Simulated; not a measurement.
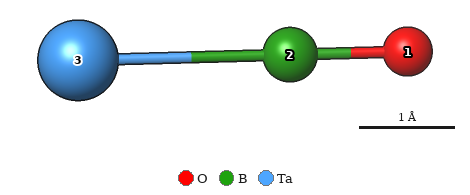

The starting structure (ball-and-stick view, seen at a tilt; atoms are numbered from 1 in the order of the input). Sticks mark near contacts. Bond lengths as drawn: B–O 1.25 Å and B–Ta 2.26 Å.

## Run report: TaBO (charge −1), geometry relaxation

The run: geometry relaxation of TaBO, charge −1, multiplicity 6. Method and program: UKS PBE0-D4/def2-TZVPPD.

Figures and captions count atoms from 1; the log counts them from 0 in places.

### The input
```yaml
crystal:
  periodic: [false, false, false]
  atoms:
    - { symbol: O, position_ang: [0.0, 0.0, -1.58653905] }
    - { symbol: B, position_ang: [0.0, 0.0, -0.33480083] }
    - { symbol: Ta, position_ang: [0.0, 0.0, 1.92133988] }
magnetization:
  spin_polarized: true
  initial_magnetization: 5
total_charge: -1
basis:
  gaussian: { orbitals: def2-TZVPPD.json }
hamiltonian:
  xc: pbe0
  dispersion: d4
relax:
  f_tol: 0.002
  max_steps: 150
```

Machine: 4 threads of Arm Neoverse N1, 98 GiB of memory available, shared host.

Run as:
```bash
dft run input.yaml --threads 4 --pin off --max-ram 10240MiB --backend cpu --events-out ev --progress --plain --runs-dir out
```

### Log
```
The last accepted step is kept in [file] (removed where the run ends without a failure and the disk answers)
Engine: dft, aarch64-unknown-linux-gnu
Functional definition: PBE0
  parameter a = 0.25
  parameter kappa = 0.804
  parameter beta = 0.06672455060314922
  exchange = (1 - a)*pbe_x(kappa = kappa, mu = beta*pi^2/3) + a*exact_x
  correlation = pbe_c(beta = beta)
775 factors; their error is unknown
mean field evaluation 1: about -4269.2533 eV, gradient 1.2e1 eV
mean field evaluation 2: about -4268.9674 eV, gradient 1.8e1 eV
mean field evaluation 4: about -4270.4829 eV, gradient 2.4e0 eV
mean field evaluation 8: about -4270.5324 eV, gradient 5.1e-2 eV
mean field evaluation 16: about -4270.5493 eV, gradient 4.1e-4 eV
mean field evaluation 32: about -4270.5493 eV, gradient 1.1e-5 eV
mean field evaluation 64: about -4270.5493 eV, gradient 6.2e-7 eV
mean field -4270.54931465 eV, -156.9397926309 hartree, gradient 6.2e-7 eV, S^2 8.754741; 6 other end points of the search recorded, 0 dependent functions left out
the calculation of the forces begins
reference -4270.54934742 eV, -156.9397938352 hartree; 16, 11 occupied and 120, 125 virtual orbitals, 775 factors
relax step   1: F+E_penalty+E_count = -4270.62123452 eV  Δ(F+E_penalty+E_count) = +0.000e0 eV  max|allowed force component| = 1.424e0 eV/Å  Δτ_max = 0.0000 Å  (214 SCF iters, accepted)
these checks for a lower state are left out or cut short: starts, cluster_reference, orbital_swaps, neighbouring_geometries, increment
775 factors; their error is unknown
mean field -4270.56216719 eV, -156.9402649532 hartree, gradient 8.4e-6 eV, S^2 8.754698; 0 other end points of the search recorded, 0 dependent functions left out
the calculation of the forces begins
reference -4270.56220028 eV, -156.9402661691 hartree; 16, 11 occupied and 120, 125 virtual orbitals, 775 factors
relax step   2: F+E_penalty+E_count = -4270.63434626 eV  Δ(F+E_penalty+E_count) = -1.311e-2 eV  max|allowed force component| = 3.733e-1 eV/Å  Δτ_max = 0.0116 Å  (70 SCF iters, accepted)
these checks for a lower state are left out or cut short: starts, cluster_reference, orbital_swaps, neighbouring_geometries, increment
775 factors; their error is unknown
mean field -4270.56307766 eV, -156.9402984122 hartree, gradient 1.4e-5 eV, S^2 8.754690; 0 other end points of the search recorded, 0 dependent functions left out
the calculation of the forces begins
reference -4270.56311080 eV, -156.9402996304 hartree; 16, 11 occupied and 120, 125 virtual orbitals, 775 factors
relax step   3: F+E_penalty+E_count = -4270.63529393 eV  Δ(F+E_penalty+E_count) = -9.477e-4 eV  max|allowed force component| = 4.070e-2 eV/Å  Δτ_max = 0.0039 Å  (72 SCF iters, accepted)
these checks for a lower state are left out or cut short: starts, cluster_reference, orbital_swaps, neighbouring_geometries, increment
775 factors; their error is unknown
mean field evaluation 96: about -4270.5631 eV, gradient 1.7e-5 eV
mean field -4270.56308489 eV, -156.9402986780 hartree, gradient 1.3e-5 eV, S^2 8.754689; 0 other end points of the search recorded, 0 dependent functions left out
the calculation of the forces begins
reference -4270.56311804 eV, -156.9402998964 hartree; 16, 11 occupied and 120, 125 virtual orbitals, 775 factors
relax step   4: F+E_penalty+E_count = -4270.63531561 eV  Δ(F+E_penalty+E_count) = -2.168e-5 eV  max|allowed force component| = 2.631e-3 eV/Å  Δτ_max = 0.0015 Å  (72 SCF iters, accepted)
these checks for a lower state are left out or cut short: starts, cluster_reference, orbital_swaps, neighbouring_geometries, increment
775 factors; their error is unknown
mean field -4270.56308838 eV, -156.9402988062 hartree, gradient 1.3e-5 eV, S^2 8.754690; 0 other end points of the search recorded, 0 dependent functions left out
the calculation of the forces begins
reference -4270.56312153 eV, -156.9403000246 hartree; 16, 11 occupied and 120, 125 virtual orbitals, 775 factors
relax step   5: F+E_penalty+E_count = -4270.63531603 eV  Δ(F+E_penalty+E_count) = -4.257e-7 eV  max|allowed force component| = 3.572e-5 eV/Å  Δτ_max = 0.0002 Å  (72 SCF iters, accepted)
775 factors; their error is unknown
mean field evaluation 128: about -4270.5631 eV, gradient 1.5e-3 eV
mean field evaluation 160: about -4269.4050 eV, gradient 9.2e0 eV
```

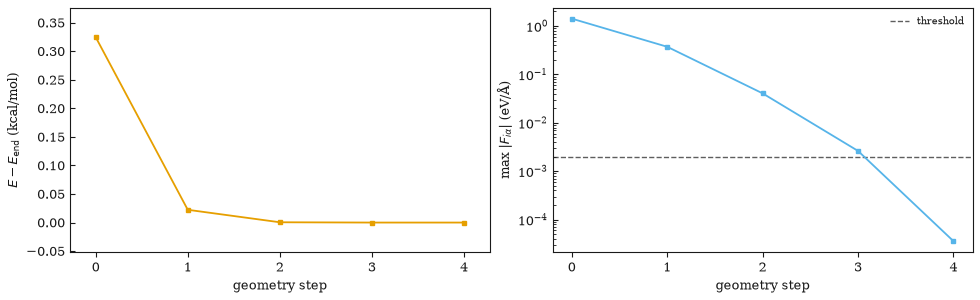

Progress of the relaxation, step by step (the first geometry is step 0 here and step 1 in the log). The largest move after the best rigid fit is that of B2, 0.014 Å. Largest moves by element: B 0.014 Å, Ta 0.008 Å, O 0.005 Å. Distances before and after: B2–Ta3 2.256 → 2.278 Å, O1–B2 1.252 → 1.233 Å. Over 4 geometry steps the energy falls by 0.32 kcal/mol. Largest force component: 1.4 eV/Å at the start, under 0.0001 eV/Å at the end. (Atoms are counted from 1 in the order of the input.)

```
mean field -4270.56308838 eV, -156.9402988062 hartree, gradient 1.3e-5 eV, S^2 8.754690; 6 other end points of the search recorded, 0 dependent functions left out
the calculation of the forces begins
reference -4270.56312153 eV, -156.9403000246 hartree; 16, 11 occupied and 120, 125 virtual orbitals, 775 factors
Total energy: -4270.63534919 eV, -156.9429543420 hartree
Atom 0 at     0.000000     0.000000    -1.581094 Å, force    -0.000000     0.000000     0.000036 eV/Å
Atom 1 at    -0.000000    -0.000000    -0.348508 Å, force     0.000000    -0.000000    -0.000023 eV/Å
Atom 2 at     0.000000     0.000000     1.929603 Å, force     0.000000     0.000000    -0.000013 eV/Å
Dipole moment:     0.000000     0.000000     1.203499 e Å
```

### Trajectory as extended XYZ (Å, eV, eV/Å), 5 frames, from step=1 to step=5
```
3
Properties=species:S:1:pos:R:3:forces:R:3 step=1 energy=-4270.62123
O     0.0000    0.0000   -1.5865    0.0000   0.0000   1.2809
B     0.0000    0.0000   -0.3348    0.0000   0.0000  -1.4243
Ta    0.0000    0.0000    1.9213    0.0000   0.0000   0.1434
3
Properties=species:S:1:pos:R:3:forces:R:3 step=2 energy=-4270.63435
O     0.0000    0.0000   -1.5842    0.0000   0.0000   0.3733
B     0.0000    0.0000   -0.3464    0.0000   0.0000  -0.3712
Ta    0.0000    0.0000    1.9305    0.0000   0.0000  -0.0021
3
Properties=species:S:1:pos:R:3:forces:R:3 step=3 energy=-4270.63529
O     0.0000    0.0000   -1.5802    0.0000   0.0000  -0.0407
B     0.0000    0.0000   -0.3481    0.0000   0.0000   0.0261
Ta    0.0000    0.0000    1.9283    0.0000   0.0000   0.0146
3
Properties=species:S:1:pos:R:3:forces:R:3 step=4 energy=-4270.63532
O     0.0000    0.0000   -1.5812    0.0000   0.0000   0.0001
B     0.0000    0.0000   -0.3486    0.0000   0.0000   0.0025
Ta    0.0000    0.0000    1.9298    0.0000   0.0000  -0.0026
3
Properties=species:S:1:pos:R:3:forces:R:3 step=5 energy=-4270.63532
O     0.0000    0.0000   -1.5811    0.0000   0.0000   0.0000
B     0.0000    0.0000   -0.3485    0.0000   0.0000   0.0000
Ta    0.0000    0.0000    1.9296    0.0000   0.0000   0.0000
```

### Results in brief

| quantity | value |
| --- | --- |
| outcome | converged |
| total energy | −4270.6353 eV |
| mean-field energy | −4270.5631 eV |
| ⟨S²⟩ | 8.755 |
| SCF solution under orbital rotations | stable |
| largest force (length of the vector) at the end | under 0.001 eV/Å |
| wall time | 57 s (CPU time 3.7 min) |
| peak memory | 0.36 GiB |
